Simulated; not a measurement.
C₂H₄O: several calculations on one system

### Relaxation

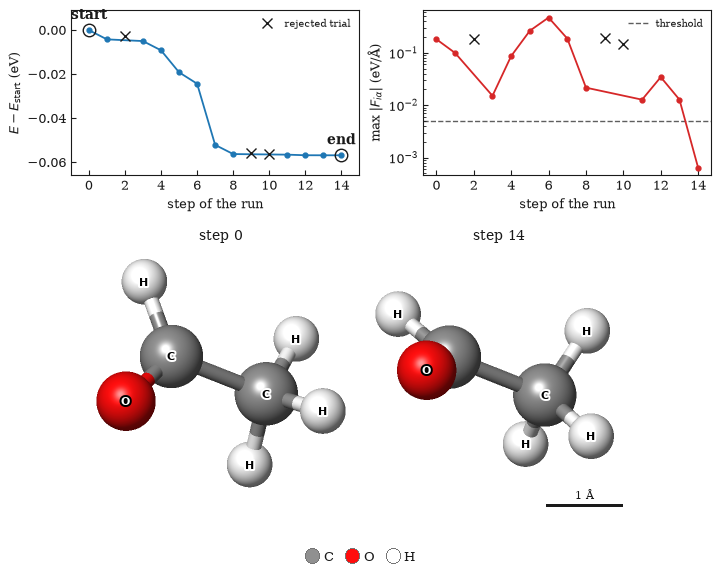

First and last geometry of a relaxation of C$_{2}$H$_{4}$O, with the history of the run. The picture is a ball-and-stick view, seen at a tilt.

Theory: RKS PBE0-D4/def2-TZVP. Set-up: force threshold 0.005 eV/Å; at most 200 steps.

What do the curves and the structures tell?

Answer. It converged. After 11 accepted moves (14 points after the start) the energy has fallen by 0.057 eV. Largest force component: 0.18 eV/Å at the start, 0.00064 eV/Å at the end. The line search rejected the trial steps at points 2, 9, 10 of the run, counted from 0. The atom that moves furthest after the best rigid fit is an H atom (0.62 Å). By element the largest moves are H 0.62 Å, O 0.58 Å, C 0.03 Å. Some distances before and after: C–H 1.085 → 1.095 Å, C–C 1.499 → 1.494 Å, C–H 1.108 → 1.113 Å. Among the angles between lasting bonds that change: H–C–H 107.0° → 110.2°, H–C–H 109.7° → 106.5°, C–C–H 111.9° → 109.4°. Among other motions, groups turn about C–C by about 55°. The run took about 50 core-seconds on a shared host.

### A change

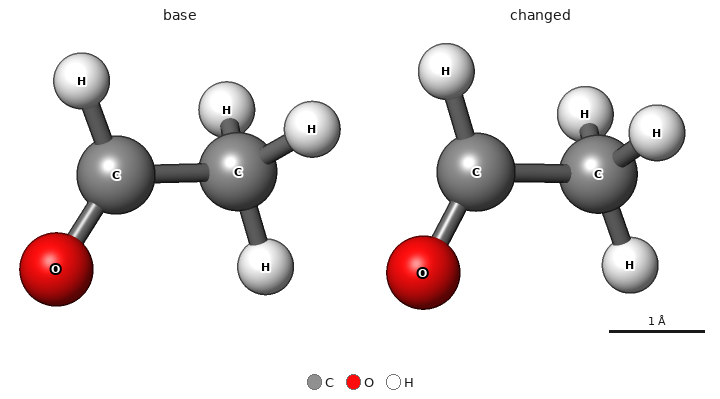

Left: C2H4O. Right: the same structure after one change, at the same scale. The picture is a ball-and-stick view, seen at a tilt.

Computed with an electronic-structure code, RKS PBE-D4/def2-TZVPP.

What distinguishes the right structure from the left one?

Answer. All atoms are moved at random (σ = 0.06 Å) from the PBE0-D4/def2-TZVP minimum.

How do the computed properties respond?

Answer. It costs 0.391 eV. The largest forces, 2.5 eV/Å, act on 2 C atoms of the calculation's cell. The forces point partly back along the displacements (cosine −0.58). At other levels of theory the same distortion costs 0.411 eV (RKS r2SCAN-D4/def2-TZVPP), 0.427 eV (RKS PBE0-D4/def2-TZVPP), 0.416 eV (RKS wB97M-V/def2-TZVPP), 0.404 eV (RHF-CCSD(T), frozen core/def2-TZVPP). Among the bonded contacts that change: C–H 1.093 → 1.041 to 1.085 Å, C–C 1.494 → 1.541 Å, C–H 1.113 → 1.144 Å, C–O 1.200 → 1.214 Å. Bond angles that change, for instance: C–C–H 109.4° → 94.3°, O–C–H 120.2° → 129.5°.

### A change

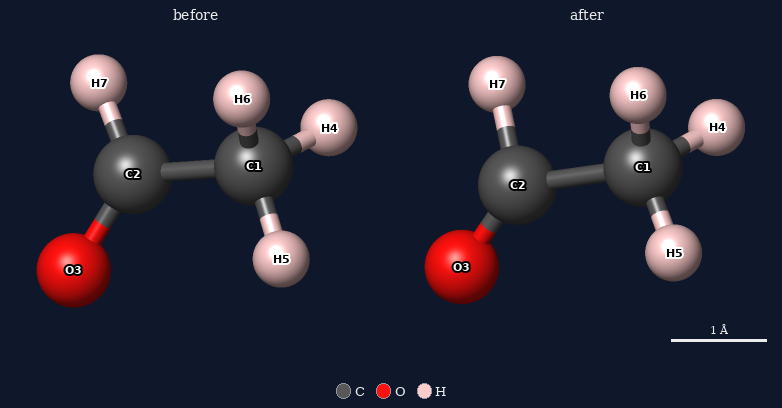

Left: C2H4O. Right: the same structure after one change, at the same scale. Style: ball-and-stick. Shown at a tilt.

Computed with RKS PBE0-D4/def2-TZVPP.

### What was changed?

All atoms are moved at random (σ = 0.09 Å) from the PBE0-D4/def2-TZVP minimum.

### And its effect?

Energy change: +21.6 kcal/mol. The largest force is 13 eV/Å, on C2. The forces point partly back along the displacements (cosine −0.40). At other levels of theory the same distortion costs 23.8 kcal/mol (RKS PBE-D4/def2-TZVPP), 22.1 kcal/mol (RKS r2SCAN-D4/def2-TZVPP), 21.9 kcal/mol (RKS wB97M-V/def2-TZVPP), 23.9 kcal/mol (RHF-CCSD(T), frozen core/def2-TZVPP). Near-neighbour distances before and after: C2–O3 1.200 → 1.101 Å, C1–H5 1.089 → 1.033 Å, C2–H7 1.113 → 1.158 Å, C1–H6 1.095 → 1.061 Å. Among the angles between lasting bonds that change: C1–C2–H7 115.0° → 102.6°, C1–C2–O3 124.8° → 135.6°.

### Distortion

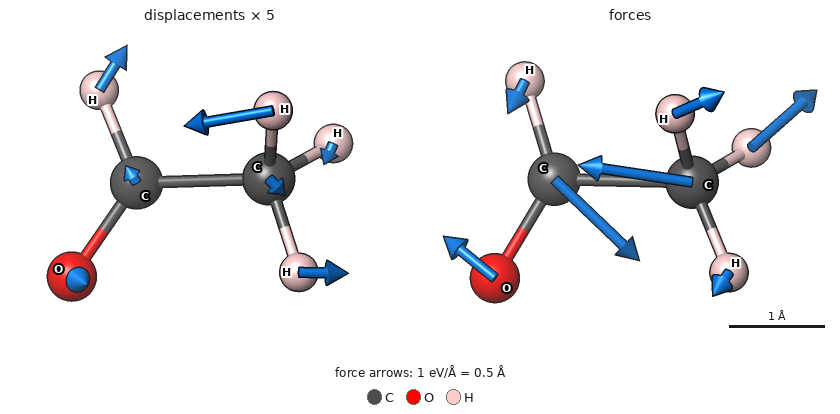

Left: C2H4O, with blue arrows for the displacements applied to it. Right: the displaced structure with the computed forces. A ball-and-stick model, seen at a tilt.

All numbers below come from an electronic-structure code, RKS PBE-D4/def2-TZVPP.

Q: Where do the forces point?

A: All atoms are moved at random (σ = 0.06 Å) from the PBE0-D4/def2-TZVP minimum. The energy rises by 37.7 kJ/mol. The largest forces, 2.5 eV/Å, act on 2 C atoms of the calculation's cell. The forces point partly back along the displacements (cosine −0.58). At other levels of theory the same distortion costs 39.7 kJ/mol (RKS r2SCAN-D4/def2-TZVPP), 41.2 kJ/mol (RKS PBE0-D4/def2-TZVPP), 40.2 kJ/mol (RKS wB97M-V/def2-TZVPP), 39.0 kJ/mol (RHF-CCSD(T), frozen core/def2-TZVPP). Among the bonded contacts that change: C–H 1.093 → 1.041 to 1.085 Å, C–C 1.494 → 1.541 Å, C–H 1.113 → 1.144 Å, C–O 1.200 → 1.214 Å. Bond angles that change, for instance: C–C–H 109.4° → 94.3°, O–C–H 120.2° → 129.5°.

### Distortion

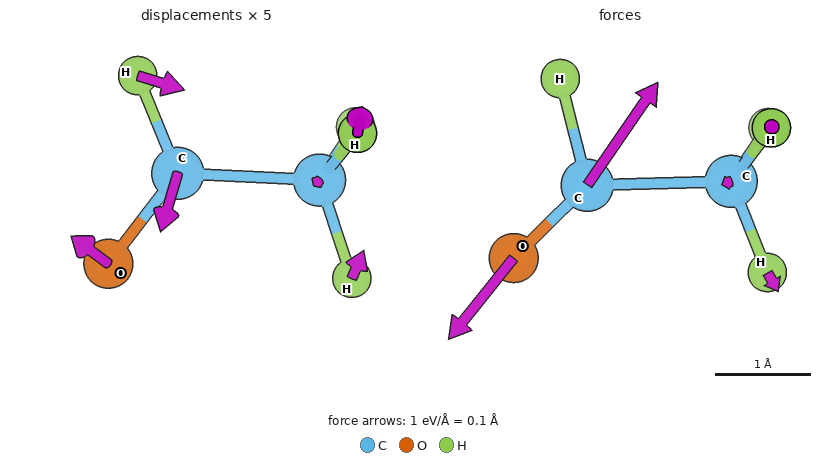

Left: C2H4O, with purple arrows for the displacements applied to it. Right: the displaced structure with the computed forces. A ball-and-stick model, seen face on.

All numbers below come from RKS PBE0-D4/def2-TZVPP.

Describe the distortion and the response.

Answer. All atoms are moved at random (σ = 0.09 Å) from the PBE0-D4/def2-TZVP minimum. The energy rises by 90.5 kJ/mol. The largest force is 13 eV/Å, on a C atom. The forces point partly back along the displacements (cosine −0.40). At other levels of theory the same distortion costs 99.4 kJ/mol (RKS PBE-D4/def2-TZVPP), 92.6 kJ/mol (RKS r2SCAN-D4/def2-TZVPP), 91.6 kJ/mol (RKS wB97M-V/def2-TZVPP), 100.0 kJ/mol (RHF-CCSD(T), frozen core/def2-TZVPP). Near-neighbour distances before and after: C–O 1.200 → 1.101 Å, C–H 1.093 → 1.033 to 1.066 Å, C–H 1.113 → 1.158 Å, C–C 1.494 → 1.518 Å. Among the angles between lasting bonds that change: C–C–H 115.0° → 102.6°, C–C–O 124.8° → 135.6°.
